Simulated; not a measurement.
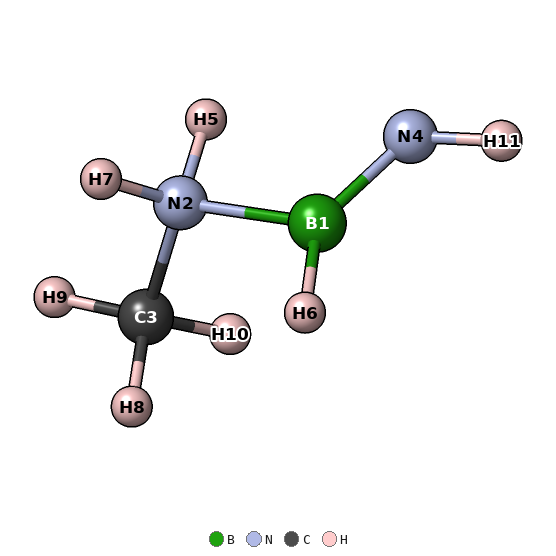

Sticks follow a distance rule. Harmonic vibrations computed with RKS PBE0-D4/def2-TZVP at a stationary point of the same level.

> Is this a minimum or a saddle point?

A minimum: no imaginary frequency, and the lowest mode lies at 88 cm⁻¹.

> How many vibrational modes are there, and where do they lie?

27 modes: 88, 203, 288, 398, 637, 727, 800, 886, 913, 1042, 1056, 1088, 1106, 1268, 1341, 1447, 1498, 1499, 1536, 1631, 2544, 3072, 3157, 3174, 3440, 3539, 3587 cm⁻¹.

The PBE0-D4/def2-TZVP vibrational analysis behind this (11 atoms in its input) took 77 s of wall time on 4 threads of Arm Neoverse V1. The host was shared with other jobs. The program was a development build.
